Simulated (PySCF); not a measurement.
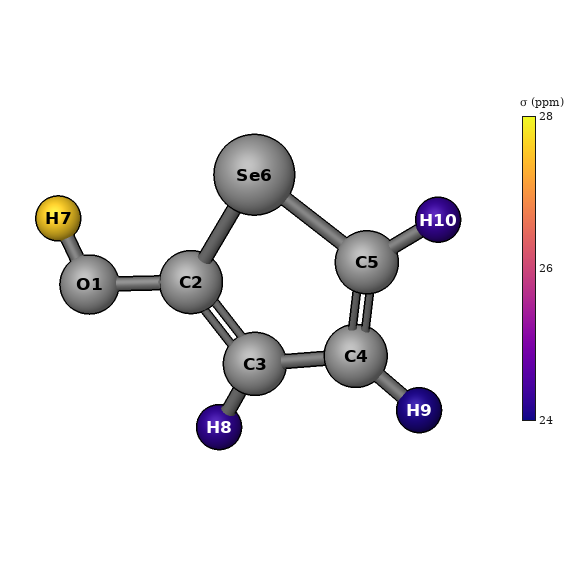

Atoms are coloured by their isotropic NMR shieldings (H only, the others grey). Geometry: a frame of a GFN2-xTB molecular-dynamics simulation, not a minimum. Properties computed with GIAO PBE0/pcSseg-1 NMR shielding, non-relativistic, gas phase (PySCF 2.14.0).

Give the isotropic NMR shieldings of the H atoms atom by atom.

```
atom  σ (ppm)
  H7    27.59
  H8    24.26
  H9    24.11
 H10    24.31
```

Cost: the PBE0/pcSseg-1 NMR shielding run behind this (10 atoms in its input) took 40 s on one thread (processor not recorded).
